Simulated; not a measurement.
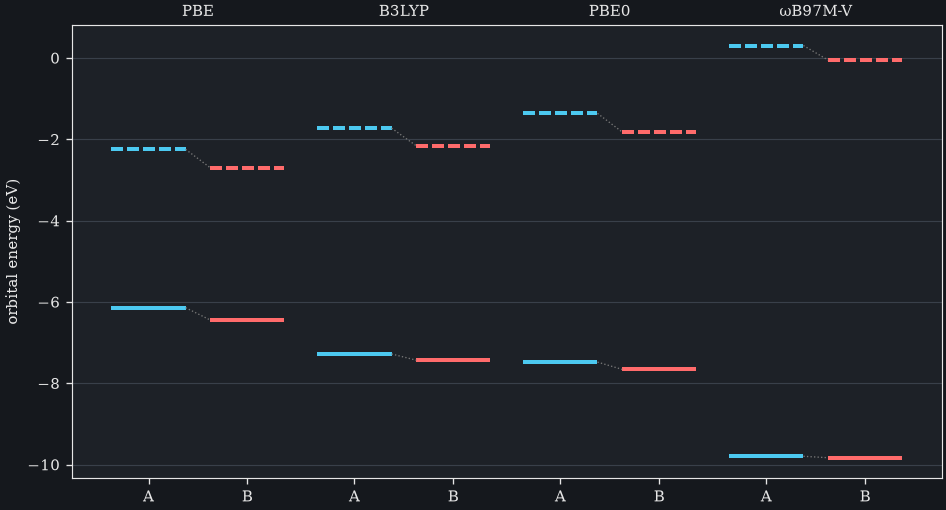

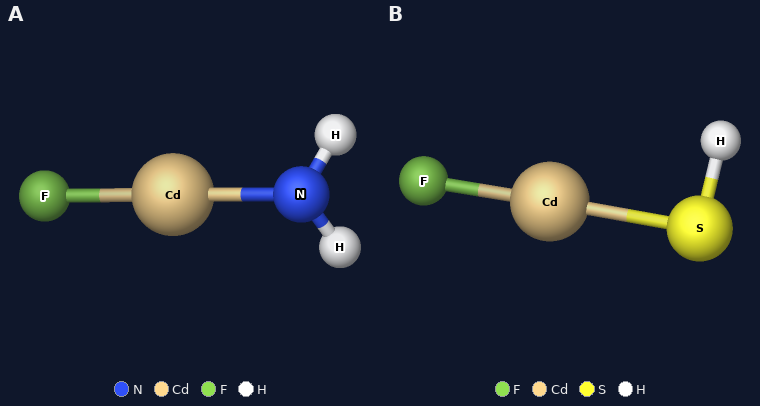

One change: A, CdNH₂F (SMILES [NH2][Cd][F]), becomes B, CdHSF (SMILES [F][Cd][SH]). NH₂ on Cd is replaced by SH. HOMO (solid) and LUMO (dashed) computed in def2-TZVPP at PBE0-D4/def2-TZVP geometries, both minima by their frequencies, gas phase. Empty levels above zero depend strongly on the basis.

**What does the change do to HOMO and LUMO?**

PBE: the HOMO falls by 0.30 eV, the LUMO falls by 0.45 eV, and the separation goes from 3.89 to 3.75 eV. B3LYP: the HOMO falls by 0.15 eV, the LUMO falls by 0.43 eV, and the separation goes from 5.55 to 5.27 eV. PBE0: the HOMO falls by 0.18 eV, the LUMO falls by 0.46 eV, and the separation goes from 6.12 to 5.84 eV. ωB97M-V: the HOMO falls by 0.04 eV, the LUMO falls by 0.36 eV, and the separation goes from 10.10 to 9.78 eV.

**Do the functionals agree on the effect?**

They agree on the direction for both levels; the HOMO shift lies between −0.30 and −0.04 eV and the LUMO shift between −0.46 and −0.36 eV, while the separations themselves differ by up to 6.2 eV between functionals.

Caveats: core potentials past krypton.
